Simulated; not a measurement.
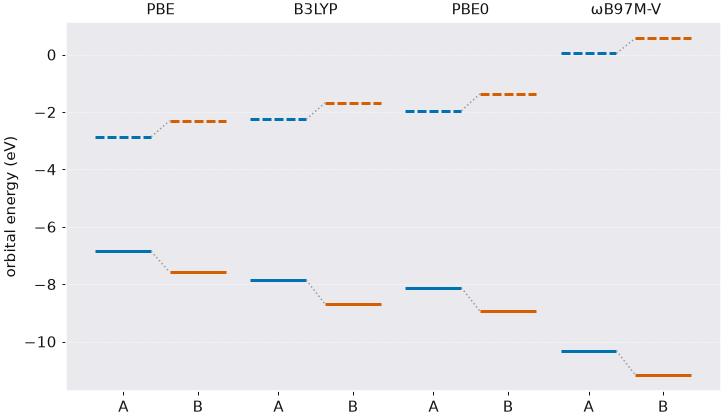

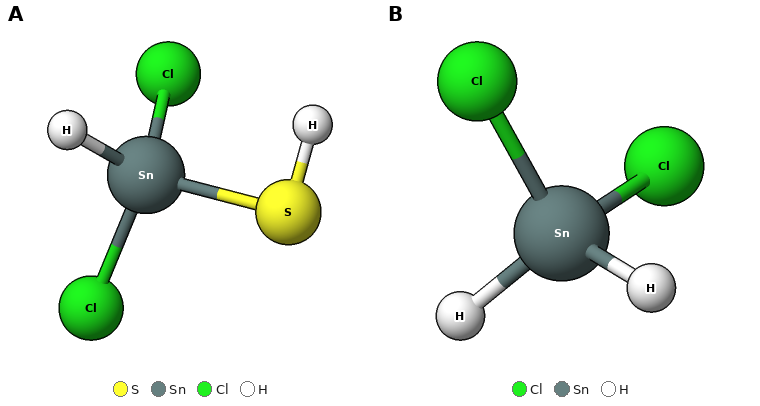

One change: A, SnH₂SCl₂ (SMILES [SH][SnH]([Cl])[Cl]), becomes B, SnH₂Cl₂ (SMILES [Cl][SnH2][Cl]). SH on Sn is replaced by H. HOMO (solid) and LUMO (dashed) computed in def2-TZVPP at PBE0-D4/def2-TZVP geometries, both minima by their frequencies, gas phase. Empty levels above zero depend strongly on the basis.

### What does the change do to HOMO and LUMO?

PBE: the HOMO falls by 0.73 eV, the LUMO rises by 0.56 eV, and the separation goes from 3.99 to 5.28 eV. B3LYP: the HOMO falls by 0.83 eV, the LUMO rises by 0.57 eV, and the separation goes from 5.60 to 7.00 eV. PBE0: the HOMO falls by 0.82 eV, the LUMO rises by 0.59 eV, and the separation goes from 6.16 to 7.57 eV. ωB97M-V: the HOMO falls by 0.84 eV, the LUMO rises by 0.52 eV, and the separation goes from 10.36 to 11.72 eV.

### Do the functionals agree on the effect?

They agree on the direction for both levels; the HOMO shift lies between −0.84 and −0.73 eV and the LUMO shift between 0.52 and 0.59 eV, while the separations themselves differ by up to 6.4 eV between functionals.

Caveats: core potentials past krypton; spin-orbit coupling is left out, and with Sn it can shift these values.
